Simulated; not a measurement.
# SiC (F-43m): C_i (6-fold void), q = 0

Aim: the structure, spin and electronic states of C_i (6-fold void) in SiC (F-43m) with charge 0. The model is a cell of 54 host atoms with 1 C put in.

Main program and level: unnamed code; plane-wave PAW DFT, r2SCAN; relaxation and single points of a defect supercell.

### Step 1. The starting structure

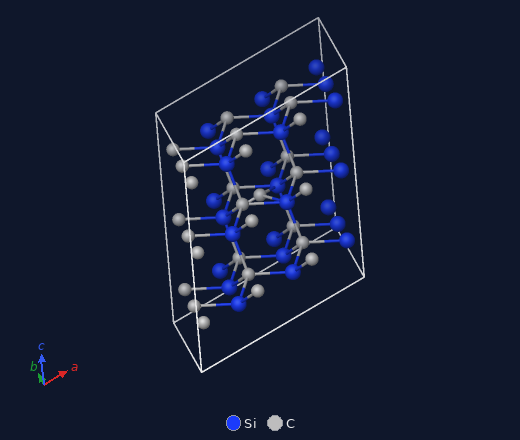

Start, viewed slightly off an axis; silicon blue, carbon light grey. Bonds to atoms that aren't drawn are left out.

The cell holds 55 atoms: 27 Si and 28 C. Cell: a = 9.242 Å, b = 9.242 Å, c = 9.242 Å, α = 60.0°, β = 60.0°, γ = 60.0°. It derives from SiC (space group F-43m). Nearest the centre at fractional (0.208, 0.208, 0.708): C55 at 0.00 Å, C6 at 1.81 Å, Si23 at 1.81 Å, Si11 at 1.81 Å, C24 at 1.81 Å, C12 at 1.81 Å, Si29 at 1.81 Å, C10 at 2.83 Å.

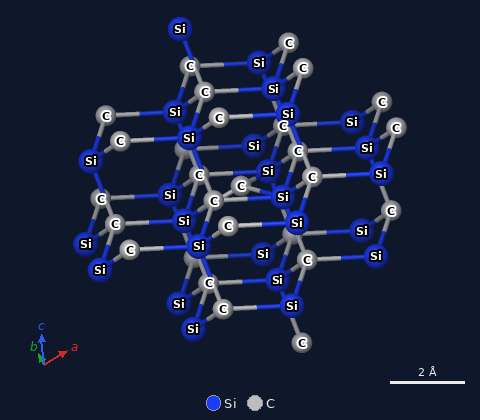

The atoms within 5 Å of the centre.

Screening for the image-charge correction: ε∞ = 7.01, ε0 = 10.34, computed on the host (DFPT, PBEsol, on the LDA cell), and a cell off the functional's own equilibrium shifts the ionic part.

The cell's shortest repeat is 9.2 Å.

### Step 2. Geometry, r2SCAN

Random displacements of about 0.05 Å break the site symmetry at the start, so that the relaxation can reach a distorted minimum if there is one. Forces are taken on a 2×2×2 shifted mesh.

The input, q0.relax/input.yaml:

```yaml
crystal:
  lattice:
    - [0.0, 6.53484224, 6.53484224]
    - [6.53484224, 0.0, 6.53484224]
    - [6.53484224, 6.53484224, 0.0]
  atoms:
    - { symbol: Si, position: [0.0, 0.0, 0.0] }
    - { symbol: C, position: [0.08333333, 0.08333333, 0.08333333] }
    - { symbol: Si, position: [0.0, 0.0, 0.33333333] }
    - { symbol: C, position: [0.08333333, 0.08333333, 0.41666667] }
    - { symbol: Si, position: [0.0, 0.0, 0.66666667] }
    - { symbol: C, position: [0.08333333, 0.08333333, 0.75] }
    - { symbol: Si, position: [0.0, 0.33333333, 0.0] }
    - { symbol: C, position: [0.08333333, 0.41666667, 0.08333333] }
    - { symbol: Si, position: [0.0, 0.33333333, 0.33333333] }
    - { symbol: C, position: [0.08333333, 0.41666667, 0.41666667] }
    - { symbol: Si, position: [0.0, 0.33333333, 0.66666667] }
    - { symbol: C, position: [0.08333333, 0.41666667, 0.75] }
    - { symbol: Si, position: [0.0, 0.66666667, 0.0] }
    - { symbol: C, position: [0.08333333, 0.75, 0.08333333] }
    - { symbol: Si, position: [0.0, 0.66666667, 0.33333333] }
    - { symbol: C, position: [0.08333333, 0.75, 0.41666667] }
    - { symbol: Si, position: [0.0, 0.66666667, 0.66666667] }
    - { symbol: C, position: [0.08333333, 0.75, 0.75] }
    - { symbol: Si, position: [0.33333333, 0.0, 0.0] }
    - { symbol: C, position: [0.41666667, 0.08333333, 0.08333333] }
    - { symbol: Si, position: [0.33333333, 0.0, 0.33333333] }
    - { symbol: C, position: [0.41666667, 0.08333333, 0.41666667] }
    - { symbol: Si, position: [0.33333333, 0.0, 0.66666667] }
    - { symbol: C, position: [0.41666667, 0.08333333, 0.75] }
    - { symbol: Si, position: [0.33333333, 0.33333333, 0.0] }
    - { symbol: C, position: [0.41666667, 0.41666667, 0.08333333] }
    - { symbol: Si, position: [0.33333333, 0.33333333, 0.33333333] }
    - { symbol: C, position: [0.41666667, 0.41666667, 0.41666667] }
    - { symbol: Si, position: [0.33333333, 0.33333333, 0.66666667] }
    - { symbol: C, position: [0.41666667, 0.41666667, 0.75] }
    - { symbol: Si, position: [0.33333333, 0.66666667, 0.0] }
    - { symbol: C, position: [0.41666667, 0.75, 0.08333333] }
    - { symbol: Si, position: [0.33333333, 0.66666667, 0.33333333] }
    - { symbol: C, position: [0.41666667, 0.75, 0.41666667] }
    - { symbol: Si, position: [0.33333333, 0.66666667, 0.66666667] }
    - { symbol: C, position: [0.41666667, 0.75, 0.75] }
    - { symbol: Si, position: [0.66666667, 0.0, 0.0] }
    - { symbol: C, position: [0.75, 0.08333333, 0.08333333] }
    - { symbol: Si, position: [0.66666667, 0.0, 0.33333333] }
    - { symbol: C, position: [0.75, 0.08333333, 0.41666667] }
    - { symbol: Si, position: [0.66666667, 0.0, 0.66666667] }
    - { symbol: C, position: [0.75, 0.08333333, 0.75] }
    - { symbol: Si, position: [0.66666667, 0.33333333, 0.0] }
    - { symbol: C, position: [0.75, 0.41666667, 0.08333333] }
    - { symbol: Si, position: [0.66666667, 0.33333333, 0.33333333] }
    - { symbol: C, position: [0.75, 0.41666667, 0.41666667] }
    - { symbol: Si, position: [0.66666667, 0.33333333, 0.66666667] }
    - { symbol: C, position: [0.75, 0.41666667, 0.75] }
    - { symbol: Si, position: [0.66666667, 0.66666667, 0.0] }
    - { symbol: C, position: [0.75, 0.75, 0.08333333] }
    - { symbol: Si, position: [0.66666667, 0.66666667, 0.33333333] }
    - { symbol: C, position: [0.75, 0.75, 0.41666667] }
    - { symbol: Si, position: [0.66666667, 0.66666667, 0.66666667] }
    - { symbol: C, position: [0.75, 0.75, 0.75] }
    - { symbol: C, position: [0.208333, 0.208333, 0.708333] }
  host:
    repeats: [3, 3, 3]
    atoms:
      - { symbol: Si, position: [0.0, 0.0, 0.0] }
      - { symbol: C, position: [0.25, 0.25, 0.25] }
basis:
  ecutwfc: 500
  xc_grid: 2
hamiltonian:
  xc: r2scan
kpoints:
  mp_grid: { grid: [2, 2, 2], shift: [0.5, 0.5, 0.5] }
scf:
  occupations: { method: fixed }
  max_iter: 60
output:
  forces: true
  charged_corrections:
    epsilon: 7.01
    static_epsilon: 10.34
    defect_position: [0.208333, 0.208333, 0.708333]
relax:
  f_tol: 0.02
  max_steps: 80
  random_displacement: { amplitude: 0.05, seed: 6891 }
checkpoint:
  write: "../q0.relax.run"
  compress: false
  write_wavefunctions: true
  write_every: 100000
```

Command:

```sh
$ dft run input.yaml --threads 4 --pin off --max-ram 7536MiB --backend cpu --events-out ev --progress --plain --runs-dir out
```

Numbers of over 12 decimals in the logs are rounded to 6 here.

The program printed:

```text
[... repeated set-up lines and file paths are left out, and long positions are rounded to six places ...]
Engine: dft, aarch64-unknown-linux-gnu
Pseudopotentials: kind: paw
Pseudopotential: Si, paw, valence charge 4, recommended cutoff 500 eV (meta_gga), Si.paw
Pseudopotential: C, paw, valence charge 4, recommended cutoff 500 eV (meta_gga), C.paw
Functional definition: r2SCAN
  parameter k0 = 0.174
  parameter k1 = 0.065
  parameter a1 = 4.9479
  exchange = r2scan_x(k0 = k0, k1 = k1, a1 = a1)
  correlation = r2scan_c
Crystal: 55 atoms, lattice volume = 558.130 Å³
Basis set: ecut = 500 eV, 14163 PW (Γ), exchange–correlation on 144×144×144 points (8 copies of the dense FFT grid, shifted against one another)
Bands: 165, of which v1, the nominal top of the filled ones, is band 110 counted from 1 (109 counted from 0)
Symmetry: 1 space group operations
k-points: 4 of 8 (time reversal used)
Non-local potential: Si, projectors of the file, l = 0: 2, l = 1: 2, l = 2: 2
Non-local potential: C, projectors of the file, l = 0: 2, l = 1: 2, l = 2: 1
PAW form: soft (Blöchl's): semilocal exchange-correlation on the pseudo side does not see the compensation charge
PAW frozen core: Si, regenerated for the run's functional (the file was generated under x = pbe(κ = 0.804, μ = 0.219515), c = pbe(β = 0.066725))
PAW frozen core: C, regenerated for the run's functional (the file was generated under x = pbe(κ = 0.804, μ = 0.219515), c = pbe(β = 0.066725))
PAW one-centre angular grid: Si, 302 points (default); XC on 160 Gauss nodes
PAW one-centre angular grid: C, 302 points (default); XC on 239 of its mesh's 2573 points in the sphere
Initial density: superposition of atomic densities (neutral atoms: chi_scale 0, normalization atom), corrected by the library's trained network
Initial wavefunctions: pseudopotential atomic-orbital guess
Functional: x = r2scan, c = r2scan; τ floored in thin density (d = 2e-4 eV/Å³)
SCF iter   1: F=—  HF=-24303.816892 eV  |F-HF|=—  |Δ(HF+E_count)|=         —  Δρ=8.57e-3  dr2=3.54e-1  dr2_τ=5.37e0  ethr=1.77e-3  ⟨swp⟩=5.0  Hψ=2351  notcnv=0  defer=212
preconditioner: auto → Resta (q_TF=auto, 2.336 Å⁻¹)  ε∞=4.3  [insulator: Δε(μ)=0.320 eV  Ē_g=12.823 eV  n_scr=112 (ndim 8)  ℏωp=23.3 eV  f_vac=0.000  ε∞_Penn≈4.3]
SCF iter   2: F=—  HF=-24305.016976 eV  |F-HF|=—  |Δ(HF+E_count)|=    1.20e0  Δρ=5.34e-3  dr2=1.06e-1  dr2_τ=2.09e-3  ethr=1.61e-4  ⟨swp⟩=3.0  Hψ=1146  notcnv=0  defer=212
SCF iter   3: F=—  HF=-24305.005539 eV  |F-HF|=—  |Δ(HF+E_count)|=   1.14e-2  Δρ=1.14e-3  dr2=9.13e-3  dr2_τ=1.52e-3  ethr=4.83e-5  ⟨swp⟩=2.0  Hψ=914  notcnv=0  defer=212
SCF iter   4: F=—  HF=-24305.003991 eV  |F-HF|=—  |Δ(HF+E_count)|=   1.55e-3  Δρ=3.32e-4  dr2=6.61e-4  dr2_τ=6.66e-5  ethr=4.15e-6  ⟨swp⟩=3.0  Hψ=918  notcnv=0  defer=212
SCF iter   5: F=—  HF=-24305.004029 eV  |F-HF|=—  |Δ(HF+E_count)|=   3.78e-5  Δρ=1.12e-4  dr2=1.03e-4  dr2_τ=8.34e-6  ethr=3.01e-7  ⟨swp⟩=2.0  Hψ=910  notcnv=0  defer=212
SCF iter   6: F=—  HF=-24305.004031 eV  |F-HF|=—  |Δ(HF+E_count)|=   2.28e-6  Δρ=4.18e-5  dr2=1.18e-5  dr2_τ=8.64e-7  ethr=4.66e-8  ⟨swp⟩=2.0  Hψ=848  notcnv=0  defer=212
SCF iter   7: F=-24305.004033 eV  HF=-24305.004034 eV  |F-HF|=7.67e-7  |Δ(HF+E_count)|=   2.52e-6  Δρ=1.44e-5  dr2=1.72e-6  dr2_τ=1.40e-7  ethr=4.55e-9  ⟨swp⟩=4.0  Hψ=1888  notcnv=0
SCF 1 converged in 7 iterations: F = -24305.004033 eV  dr2 = 1.72e-6
  greatest PAW one-centre occupation: 0.765 electrons in one spin orbital (limit 2), on the C atom at site 54 (counted from 0), in its partial waves of l = 0
relax step   1: F+E_penalty+E_count = -24305.00403297 eV  Δ(F+E_penalty+E_count) = +0.000e0 eV  max|allowed force component| = 5.059e0 eV/Å  Δτ_max = 0.0000 Å  (7 SCF iters, dr2 threshold 1.00e-5 eV, accepted)
[... the SCF cycles and remarks between the steps are left out from here to the last step ...]
relax step   2: F+E_penalty+E_count = -24307.01115542 eV  Δ(F+E_penalty+E_count) = -2.007e0 eV  max|allowed force component| = 2.948e0 eV/Å  Δτ_max = 0.0624 Å  (6 SCF iters, dr2 threshold 1.00e-4 eV, accepted)
relax step   3: F+E_penalty+E_count = -24307.88131662 eV  Δ(F+E_penalty+E_count) = -8.702e-1 eV  max|allowed force component| = 8.271e-1 eV/Å  Δτ_max = 0.2000 Å  (6 SCF iters, dr2 threshold 1.00e-4 eV, accepted)
relax step   4: F+E_penalty+E_count = -24308.09725203 eV  Δ(F+E_penalty+E_count) = -2.159e-1 eV  max|allowed force component| = 1.122e0 eV/Å  Δτ_max = 0.0682 Å  (5 SCF iters, dr2 threshold 5.38e-5 eV, accepted)
relax step   5: F+E_penalty+E_count = -24308.56029080 eV  Δ(F+E_penalty+E_count) = -4.630e-1 eV  max|allowed force component| = 1.196e0 eV/Å  Δτ_max = 0.2000 Å  (6 SCF iters, dr2 threshold 9.92e-5 eV, accepted)
relax step   6: F+E_penalty+E_count = -24308.61091025 eV  Δ(F+E_penalty+E_count) = -5.062e-2 eV  max|allowed force component| = 3.249e0 eV/Å  Δτ_max = 0.1960 Å  (6 SCF iters, dr2 threshold 1.00e-4 eV, accepted)
relax step   7: F+E_penalty+E_count = -24309.36860877 eV  Δ(F+E_penalty+E_count) = -7.577e-1 eV  max|allowed force component| = 2.473e0 eV/Å  Δτ_max = 0.2000 Å  (7 SCF iters, dr2 threshold 1.00e-4 eV, accepted)
relax step   8: F+E_penalty+E_count = -24309.94729689 eV  Δ(F+E_penalty+E_count) = -5.787e-1 eV  max|allowed force component| = 1.215e0 eV/Å  Δτ_max = 0.1964 Å  (7 SCF iters, dr2 threshold 1.00e-4 eV, accepted)
relax step   9: F+E_penalty+E_count = -24310.19116462 eV  Δ(F+E_penalty+E_count) = -2.439e-1 eV  max|allowed force component| = 5.134e-1 eV/Å  Δτ_max = 0.2000 Å  (6 SCF iters, dr2 threshold 1.00e-4 eV, accepted)
relax step  10: F+E_penalty+E_count = -24310.20750166 eV  Δ(F+E_penalty+E_count) = -1.634e-2 eV  max|allowed force component| = 2.343e-1 eV/Å  Δτ_max = 0.0767 Å  (6 SCF iters, dr2 threshold 4.70e-5 eV, accepted)
relax step  11: F+E_penalty+E_count = -24310.20369160 eV  Δ(F+E_penalty+E_count) = +3.810e-3 eV  max|allowed force component| = 2.164e-1 eV/Å  Δτ_max = 0.0910 Å  (6 SCF iters, dr2 threshold 9.80e-6 eV, rejected (line search))
relax step  12: F+E_penalty+E_count = -24310.21744897 eV  Δ(F+E_penalty+E_count) = -9.947e-3 eV  max|allowed force component| = 2.461e-1 eV/Å  Δτ_max = 0.0450 Å  (8 SCF iters, accepted)
relax step  13: F+E_penalty+E_count = -24310.22328274 eV  Δ(F+E_penalty+E_count) = -5.834e-3 eV  max|allowed force component| = 1.619e-1 eV/Å  Δτ_max = 0.0361 Å  (5 SCF iters, dr2 threshold 1.26e-5 eV, accepted)
relax step  14: F+E_penalty+E_count = -24310.25847207 eV  Δ(F+E_penalty+E_count) = -3.519e-2 eV  max|allowed force component| = 4.439e-1 eV/Å  Δτ_max = 0.1467 Å  (6 SCF iters, dr2 threshold 1.13e-5 eV, accepted)
relax step  15: F+E_penalty+E_count = -24310.35956146 eV  Δ(F+E_penalty+E_count) = -1.011e-1 eV  max|allowed force component| = 1.108e0 eV/Å  Δτ_max = 0.1616 Å  (6 SCF iters, dr2 threshold 8.53e-5 eV, accepted)
relax step  16: F+E_penalty+E_count = -24310.41737832 eV  Δ(F+E_penalty+E_count) = -5.782e-2 eV  max|allowed force component| = 2.016e0 eV/Å  Δτ_max = 0.1987 Å  (6 SCF iters, dr2 threshold 1.00e-4 eV, accepted)
relax step  17: F+E_penalty+E_count = -24310.56088024 eV  Δ(F+E_penalty+E_count) = -1.435e-1 eV  max|allowed force component| = 1.291e0 eV/Å  Δτ_max = 0.1428 Å  (5 SCF iters, dr2 threshold 1.00e-4 eV, accepted)
relax step  18: F+E_penalty+E_count = -24310.58981444 eV  Δ(F+E_penalty+E_count) = -2.893e-2 eV  max|allowed force component| = 4.319e-1 eV/Å  Δτ_max = 0.1119 Å  (5 SCF iters, dr2 threshold 1.00e-4 eV, accepted)
relax step  19: F+E_penalty+E_count = -24310.61738582 eV  Δ(F+E_penalty+E_count) = -2.757e-2 eV  max|allowed force component| = 2.343e-1 eV/Å  Δτ_max = 0.0326 Å  (5 SCF iters, dr2 threshold 2.09e-5 eV, accepted)
relax step  20: F+E_penalty+E_count = -24310.62135115 eV  Δ(F+E_penalty+E_count) = -3.965e-3 eV  max|allowed force component| = 2.133e-1 eV/Å  Δτ_max = 0.0172 Å  (4 SCF iters, dr2 threshold 6.15e-6 eV, accepted)
relax step  21: F+E_penalty+E_count = -24310.62324333 eV  Δ(F+E_penalty+E_count) = -1.892e-3 eV  max|allowed force component| = 6.981e-2 eV/Å  Δτ_max = 0.0184 Å  (4 SCF iters, dr2 threshold 1.34e-5 eV, accepted)
relax step  22: F+E_penalty+E_count = -24310.62332294 eV  Δ(F+E_penalty+E_count) = -7.960e-5 eV  max|allowed force component| = 5.933e-2 eV/Å  Δτ_max = 0.0086 Å  (5 SCF iters, dr2 threshold 5.22e-7 eV, accepted)
SCF iter   1: F=—  HF=-24310.623920 eV  |F-HF|=—  |Δ(HF+E_count)|=         —  Δρ=3.42e-4  dr2=4.79e-4  dr2_τ=3.05e-4  ethr=1.63e-6  ⟨swp⟩=5.0  Hψ=1315  notcnv=0  defer=212
SCF iter   2: F=—  HF=-24310.623890 eV  |F-HF|=—  |Δ(HF+E_count)|=   2.99e-5  Δρ=1.69e-4  dr2=1.04e-4  dr2_τ=1.63e-6  ethr=2.18e-7  ⟨swp⟩=2.0  Hψ=1132  notcnv=0  defer=195
SCF iter   3: F=—  HF=-24310.623888 eV  |F-HF|=—  |Δ(HF+E_count)|=   2.78e-6  Δρ=2.28e-5  dr2=1.83e-6  dr2_τ=3.33e-7  ethr=4.73e-8  ⟨swp⟩=2.0  Hψ=905  notcnv=0  defer=195
SCF iter   4: F=—  HF=-24310.623628 eV  |F-HF|=—  |Δ(HF+E_count)|=   2.60e-4  Δρ=8.06e-6  dr2=2.67e-7  dr2_τ=2.65e-8  ethr=8.32e-10  ⟨swp⟩=2.0  Hψ=905  notcnv=0  defer=195
SCF iter   5: F=-24310.623628 eV  HF=-24310.623628 eV  |F-HF|=6.52e-9  |Δ(HF+E_count)|=   9.51e-8  Δρ=1.91e-6  dr2=2.32e-8  dr2_τ=2.69e-9  ethr=4.55e-11  ⟨swp⟩=4.5  Hψ=2111  notcnv=0
SCF 23 converged in 5 iterations: F = -24310.623628 eV  dr2 = 2.32e-8
relax step  23: F+E_penalty+E_count = -24310.62362792 eV  Δ(F+E_penalty+E_count) = -3.050e-4 eV  max|allowed force component| = 1.128e-2 eV/Å  Δτ_max = 0.0041 Å  (5 SCF iters, accepted)
NSCF: frozen V_eff on 4 k-points
the band table was solved once a step of the walk had ended and its energy, with any forces and stress, was formed, with the checks that follow a solve (3704 applications of the Hamiltonian). They found nothing against the state; [...]
iter 1 solved again at ethr=1.06e-11 eV; its pass at ethr=3.10e-3 eV (dr2=2.32e-8 eV) is discarded
SCF iter   1: F=—  HF=-24310.623628 eV  |F-HF|=—  |Δ(HF+E_count)|=         —  Δρ=1.91e-6  dr2=2.33e-8  dr2_τ=2.69e-9  ethr=1.06e-11  ⟨swp⟩=1.0  Hψ=1836  notcnv=0
SCF iter   2: F=-24310.623628 eV  HF=-24310.623628 eV  |F-HF|=2.27e-9  |Δ(HF+E_count)|=  9.28e-10  Δρ=9.48e-7  dr2=3.69e-9  dr2_τ=3.27e-10  ethr=1.06e-11  ⟨swp⟩=4.0  Hψ=1574  notcnv=0
SCF 24 converged in 2 iterations: F = -24310.623628 eV  dr2 = 3.69e-9
NSCF: frozen V_eff on 4 k-points
the band table was solved once a step of the walk had ended and its energy, with any forces and stress, was formed, with the checks that follow a solve (2368 applications of the Hamiltonian). They found nothing against the state; [...]
SCF converged after 2 iterations
Free energy (F): -24310.623628 eV
Harris-Foulkes:  -24310.623628 eV  (|F-HF|=2.27e-9)
Internal energy: -24310.623628 eV  (E = F + TS)
E sigma→0 (E₀):  -24310.623628 eV
Fermi energy:    10.979371 eV
--- Per-component energies (eV) ---
  E_band       = 720.476509
  E_kinetic    = 3786.031595
  E_local      = -2927.377997  (includes V_loc(G=0)·N_el)
  E_nonlocal   = 1393.556517
  E_hartree    = 923.258955
  E_xc         = -2790.483248
  E_vxc        = -3278.146929  (∫ρ·V_xc dr)
  E_paw        = -16849.920497  (= ΣΔE_a)
  E_vpaw       = -254.718500  (= ΣTr[D̂ρ^β])
  E_aug_tail   = 0.000228  (compensation charges beyond the density's cutoff)
  E_vtau       = 154.613666  (kinetic-family band-sum trace: ∫τ·v_τ [+ j·A + Jᵃ·Aᵃ] dr)
  E_ewald      = -7842.931826
  E_core_change = -2.757355  (= ΣΔE_core)
  E_smearing   = -0.000000  (= −TS)
  E_closure    = 0.000000  (closes the sum)
  Σ components = -24310.623628   (vs F -24310.623628, Δ=0.00e0)
--- Forces (eV/Å), atoms counted from 1 ---
  atom   1  Si    -0.00115667    -0.00083988     0.00251768
  atom   2  C      0.00225975    -0.00015200     0.00117387
  [... 3 atoms left out ...]
  atom   6  C     -0.00383853    -0.00118786    -0.00200597
  [... 3 atoms left out ...]
  atom  10  C      0.00114519     0.00061734     0.00079805
  atom  11  Si    -0.00172199     0.00007730    -0.00189380
  atom  12  C     -0.00161869     0.00131925    -0.00136847
  [... 9 atoms left out ...]
  atom  22  C     -0.00061389    -0.00084087    -0.00230446
  atom  23  Si     0.00423499     0.00018002     0.00722539
  atom  24  C     -0.00430265    -0.00108105     0.01126693
  [... 2 atoms left out ...]
  atom  27  Si    -0.00209421     0.00031899    -0.00191014
  [... 1 atom left out ...]
  atom  29  Si     0.00214514     0.00207110     0.00127442
  [... 25 atoms left out ...]
  atom  55  C     -0.00674266     0.00355095    -0.00319208
  max |Σ_I F_I| component: 7.73e-3 eV/Å
--- Band table (eV) ---
  k-point 0: bands = ["-7.3152", "-6.2603", "-5.4355", "-4.9379", [... 157 left out ...] "18.3643", "18.3994", "18.5776", "18.6377"]
  k-point 1: bands = ["-7.2482", "-6.1179", "-5.7331", "-5.4113", [... 157 left out ...] "18.1790", "18.1981", "18.3650", "18.4297"]
  [... further k-points left out ...]
--- Relaxed structure (23 steps of the walk, 22 accepted, 0 SCFs on fresh bases) ---
  F+E_penalty+E_count = -24310.62362792 eV   max|allowed force component| = 1.128e-2 eV/Å
  atoms:
    - { symbol: Si, position: [-0.007272, 0.003582, 0.000607] }
    - { symbol: C, position: [0.072223, 0.085532, 0.088908] }
    [... 3 atoms left out ...]
    - { symbol: C, position: [0.074305, 0.087628, 0.749801] }
    [... 3 atoms left out ...]
    - { symbol: C, position: [0.078522, 0.419548, 0.414713] }
    - { symbol: Si, position: [-0.007081, 0.337378, 0.664710] }
    - { symbol: C, position: [0.074279, 0.420695, 0.749736] }
    [... 9 atoms left out ...]
    - { symbol: C, position: [0.412985, 0.086428, 0.414605] }
    - { symbol: Si, position: [0.318433, 0.005476, 0.661021] }
    - { symbol: C, position: [0.509034, 0.016070, 0.790200] }
    [... 2 atoms left out ...]
    - { symbol: Si, position: [0.328557, 0.336792, 0.330288] }
    [... 1 atom left out ...]
    - { symbol: Si, position: [0.318275, 0.347958, 0.660735] }
    [... 25 atoms left out ...]
    - { symbol: C, position: [0.348613, 0.109659, 0.765768] }
```

Elapsed: 7.3 min, on 4 threads of Arm Neoverse V2, shared host; peak memory 2.8 GiB.

(Part 1 of 2 ends here.)

[Logs are printed without paths, hosts, clocks, repeated set-up lines and the standing remarks that a program may print on its own settings, such as how far it seeks lower states.]

[Hosts, paths, dates, database ids (printed as entryN), source tags and the programs' standing remarks are cut or masked in the printed files.]

[A defect's name tells the site on which it was built; relaxed atoms can leave that site.]

[For some hosts the program warned that the k-mesh of the response run may be too coarse for force constants and the static dielectric constant; such warnings are not shown here.]
